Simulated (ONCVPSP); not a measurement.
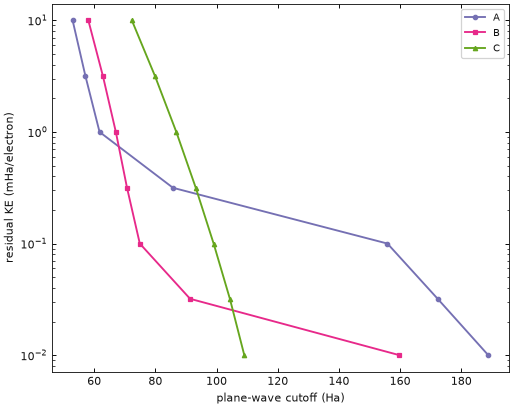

The residual kinetic energy of the 5f wave for 3 variants of one potential.

Base settings:

| Item | Value |
| --- | --- |
| Element | nobelium (No) |
| Generator | ONCVPSP 4.0.1 |
| Type | optimised norm-conserving Vanderbilt (ONCV) |
| Functional | PBE |
| Relativity | scalar-relativistic |
| Frozen core | [Xe] 4f14 5d10 6s2 |
| Valence charge | 22 |
| Reference configuration | 5f14 6p6 7s2 |
| Partial waves | 7s: rc 2.60 bohr, ncon 5, nbas 9, qcut 2.8 1/bohr, 1 projector; 6p: rc 2.40 bohr, ncon 4, nbas 8, qcut 5.8 1/bohr, 2 projectors, debl 2.3 Ha; d scattering state at 0.14 Ha: rc 1.95 bohr, ncon 3, nbas 7, qcut 4.4 1/bohr, 2 projectors, debl 1.6 Ha; 5f: rc 1.25 bohr, ncon 4, nbas 8, qcut 12.4 1/bohr, local |
| Local potential | the f channel |
| Core correction | Teter function, fcfact 3.75, rcfact 1.2 |

In the d channel the program set the typed energies aside and used 0.050, 1.650 Ha.

### The variants differ in the qcut of the f channel: 11.20 1/bohr, 12.40 1/bohr, 16.20 1/bohr. Which curve belongs to which value?

A: 11.20 1/bohr; B: 12.40 1/bohr; C: 16.20 1/bohr.

Of the 3 potentials behind this page, the base run counted, 3 are unsound (ghost states, missed reference levels or an overlap that isn't positive definite).

Timing: 3 timed runs behind this took 3.9 to 4.1 s of wall time each, on one thread (processor not recorded).
